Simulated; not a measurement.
# Is the response still linear at 0.25 V/Å? 1T-ZrSSe monolayer

The dipole of a slab grows in proportion to a weak field along its normal. Does the weak-field slope carry to a strong field?

**Method.** Plane waves with PAW datasets (the program's set soft_2), r2SCAN-D4; atoms held at their relaxed places, 18 Å of vacuum, dipole correction, cell area 12.13 Å², 12×12 k-points, smearing 0.02585 eV. Without field the slab has a gap of 1.11 eV.

| run | field (V/Å) | dipole (e·Å) |
| --- | --- | --- |
| run 1 | −0.03 | −0.00445 |
| run 2 | 0.00 | 0.00533 |
| run 3 | 0.03 | 0.01511 |
| run 4 | 0.25 | ? |

Q: Estimate the withheld value from the rows shown.

A least-squares line through the 3 rows shown has slope 0.326000 and intercept 0.005330; no row lies more than 0.00001 e·Å off it. A perfect conductor with that slope would be 180.95 × 0.32600 / 12.13 = 4.86 Å thick. At 0.25 it gives 0.326000 × 0.25 + 0.005330 = 0.08683 e·Å, beyond the rows fitted. Rounding and scatter of the rows alone allow about ±0.00004 e·Å there.

The run itself gives 0.08688 e·Å: a miss of +0.00005 e·Å. That is under 1 % of the induced dipole, so the response is still linear.

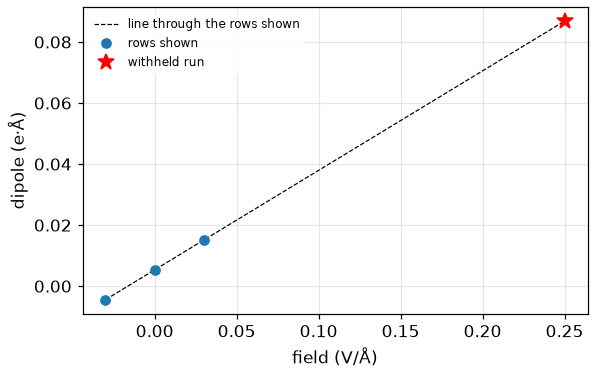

The fit and the withheld run.

**Limits.** Ions are held, so this is the electronic response. Of the series that stay linear within 1 %, this collection keeps about one in seven, and it keeps all that bend.

Wall times in the study that this comes from, which may hold more runs than are used here (ZrSeS, 3 atoms), all on 4 threads of Arm Neoverse V1, shared host:

| run | level | k-mesh | cutoff | runs | wall time |
| --- | --- | --- | --- | --- | --- |
| cell relaxation | r2SCAN-D4 | 12×12×1 | 500 eV | 1 | 68 s |
| SCF, bands and DOS | r2SCAN-D4 | 12×12×1 | 500 eV | 2 | 19 to 20 s each |
| SCF and bands | r2SCAN-D4 | 12×12×1 | 500 eV | 4 | 13 s each |
| relaxation of atoms | r2SCAN-D4 | 12×12×1 | 500 eV | 2 | 28 to 29 s each |
| SCF | LDA | 6×6×1 | 420 eV | 2 | 1.7 s each |
| SCF | PBE | 6×6×1 | 420 eV | 2 | 1.7 s each |
| SCF | r2SCAN | 6×6×1 | 500 eV | 2 | 4.7 s each |
| SCF | HSE06 | 6×6×1 | 420 eV | 2 | 29 to 30 s each |
